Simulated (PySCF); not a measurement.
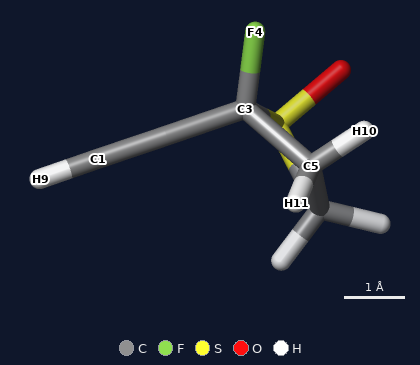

Fig. 1: The structure (stick view, seen at a tilt; atoms are numbered from 1 in the order of the input). Bond lengths as drawn: C–C 1.20 to 1.53 Å, C–F 1.37 Å, C–H 1.05 to 1.09 Å, C–S 1.87 to 1.94 Å and O–S 1.45 Å.

**C5H5FOS: NMR shielding calculation**

System: C5H5FOS, SMILES C#C[C@@]1(F)CC[S@@]1=O.
Method: GIAO CAM-B3LYP/pcSseg-1 NMR shielding, non-relativistic, gas phase (PySCF 2.14.0).

The geometry comes from this level: GFN2-xTB, coordinate held. Figures and captions count atoms from 1; the log counts them from 0 in places.

### Input file
```
{"job": {"kind": "nmr", "xc": "CAM-B3LYP", "basis": "pcSseg-1", "every": 1, "pop": false}, "charge": 0, "multiplicity": 1}
C      2.768005    -0.141042    -0.136270
C      1.645496     0.279635    -0.126810
C      0.303787     0.777923    -0.074666
F      0.250848     2.133233    -0.230939
C     -0.726802     0.002792    -0.895715
C     -1.139857    -0.963507     0.206865
S     -0.553132     0.187334     1.560981
O     -1.646005     1.098941     1.846251
H      3.748336    -0.513781    -0.161155
H     -1.543506     0.677674    -1.153325
H     -0.338226    -0.452973    -1.807853
H     -2.197346    -1.195916     0.271934
H     -0.540332    -1.869035     0.234520
```

The first line tells a small driver script what to run in PySCF; the rest is the geometry in Å.

Launched with:
```bash
OMP_NUM_THREADS=1 python <driver script> task.json out
```

### What the program printed
```
coarse grid: 12328 points
cycle   1  E = -766.1297026359  dE =  1.764e+00  |g| = 1.092e+00  |ddm| = 3.686e+00
cycle   2  E = -765.3927602940  dE =  7.369e-01  |g| = 2.240e+00  |ddm| = 4.216e+00
cycle   3  E = -766.3560129211  dE = -9.633e-01  |g| = 2.066e-01  |ddm| = 3.179e+00
cycle   4  E = -766.3622428823  dE = -6.230e-03  |g| = 1.251e-01  |ddm| = 3.530e-01
cycle   5  E = -766.3648629525  dE = -2.620e-03  |g| = 2.313e-02  |ddm| = 1.089e-01
cycle   6  E = -766.3649607826  dE = -9.783e-05  |g| = 9.514e-03  |ddm| = 2.646e-02
cycle   7  E = -766.3649812510  dE = -2.047e-05  |g| = 3.583e-03  |ddm| = 1.021e-02
cycle   8  E = -766.3649843401  dE = -3.089e-06  |g| = 8.906e-04  |ddm| = 3.984e-03
final grid: 117464 points
cycle   9  E = -766.4445484018  dE = -2.485e-05  |g| = 5.323e-03  |ddm| = 2.701e-02
cycle  10  E = -766.4445436112  dE =  4.791e-06  |g| = 7.545e-03  |ddm| = 1.160e-02
cycle  11  E = -766.4445536590  dE = -1.005e-05  |g| = 1.024e-03  |ddm| = 7.205e-03
cycle  12  E = -766.4445538495  dE = -1.905e-07  |g| = 2.973e-04  |ddm| = 1.228e-03
cycle  13  E = -766.4445538658  dE = -1.627e-08  |g| = 9.226e-05  |ddm| = 4.149e-04
cycle  14  E = -766.4445538677  dE = -1.906e-09  |g| = 2.407e-05  |ddm| = 1.105e-04
cycle  15  E = -766.4445538679  dE = -1.664e-10  |g| = 8.976e-06  |ddm| = 4.325e-05
```

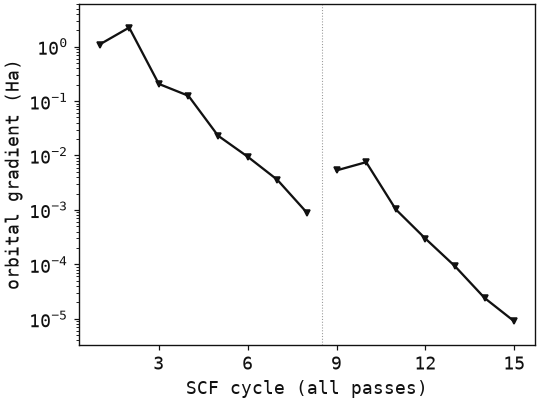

Fig. 2: Convergence of the self-consistent field: orbital gradient against the SCF cycle. The dotted line marks the change from a coarse to the final integration grid. The first 8 cycles use a coarse grid, the final grid takes over at cycle 9, and the field converges after 15 cycles in all.

```
converged SCF energy = -766.4445538679

GIAO shielding tensors (ppm)
atom      isotropic    diamagn.    paramagn.     s11        s22        s33       span
  0 C       93.831     257.711    -163.880     21.364     39.659    220.469    199.106
  1 C      101.245     263.753    -162.508     -6.549      7.548    302.735    309.284
  2 C       89.636     238.043    -148.407     63.844     78.682    126.381     62.537
  3 F      329.422     471.656    -142.234    278.491    323.003    386.772    108.282
  4 C      142.309     249.054    -106.745    114.625    133.488    178.814     64.189
  5 C      141.454     254.328    -112.874     93.225    149.433    181.704     88.479
  6 S       19.960    1050.735   -1030.774   -185.410     67.029    178.263    363.673
  7 O      210.042     394.787    -184.745   -105.650    248.297    487.480    593.130
  8 H       29.199      33.595      -4.396     24.869     24.968     37.760     12.891
  9 H       27.497      30.026      -2.529     25.165     26.284     31.040      5.875
 10 H       28.517      29.304      -0.787     25.087     27.154     33.308      8.221
 11 H       29.471      29.279       0.192     26.016     27.671     34.725      8.709
 12 H       29.217      30.280      -1.063     25.891     28.988     32.773      6.882
```

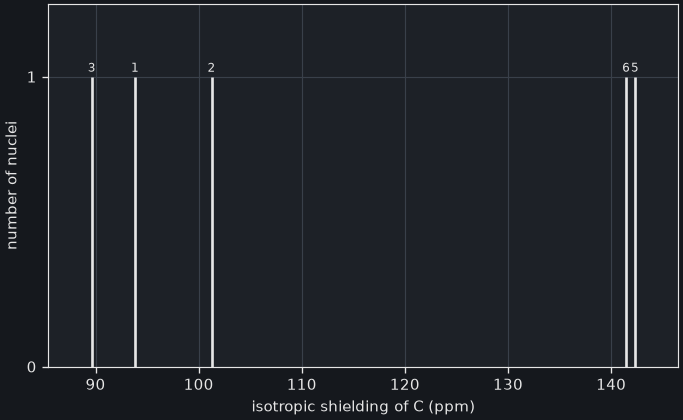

Fig. 3: Isotropic shieldings of the carbon nuclei in this fixed geometry, labelled by atom number; shielding grows to the right, so chemical shift grows to the left. The least shielded is C3 (89.6 ppm), the most shielded C5 (142.3 ppm).

### Results in brief

| quantity | value |
| --- | --- |
| outcome | converged |
| total energy | −766.444554 hartree |
| HOMO | −8.20 eV |
| LUMO | 0.32 eV |
| dipole moment | 4.76 D |
| isotropic shielding, C | 89.6 to 142.3 ppm |
| isotropic shielding, F | 329.4 ppm |
| isotropic shielding, S | 20.0 ppm |
| isotropic shielding, O | 210.0 ppm |
| isotropic shielding, H | 27.5 to 29.5 ppm |
| hardware | 1 CPU thread, shared host |
| wall time | 27 s |
| peak memory | 0.85 GiB |

Hardware: one thread of Arm Neoverse V1. The machine was shared with other jobs.
